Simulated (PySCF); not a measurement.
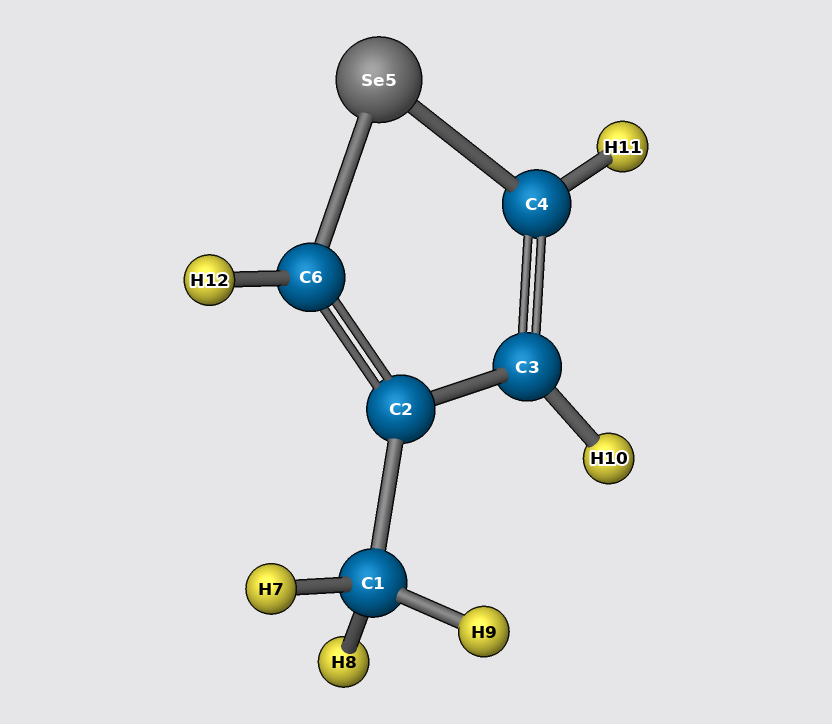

The questions are on ESP-fitted charges. The geometry was computed by an optimisation with GFN2-xTB. No frequency run is at hand to confirm it as a minimum. Level of theory: PBE0/pcSseg-1, gas phase (PySCF 2.14.0).

Give the ESP-fitted charges atom by atom.

```csv
atom,value (e)
C1,−0.56
C2,0.38
C3,−0.25
C4,−0.37
Se5,0.13
C6,−0.50
H7,0.15
H8,0.16
H9,0.16
H10,0.18
H11,0.26
H12,0.27
```

The geometry is semi-empirical. Around Se such bond lengths and angles can be off by a tenth of an ångström or more and by several degrees, and values that hang on the shape move with them.

Cost: the PBE0/pcSseg-1 NMR shielding run behind this (12 atoms in its input) took 16 s of wall time on one thread of Arm Neoverse V1, with a peak memory of 0.75 GiB. The host was shared, so the time is rough.
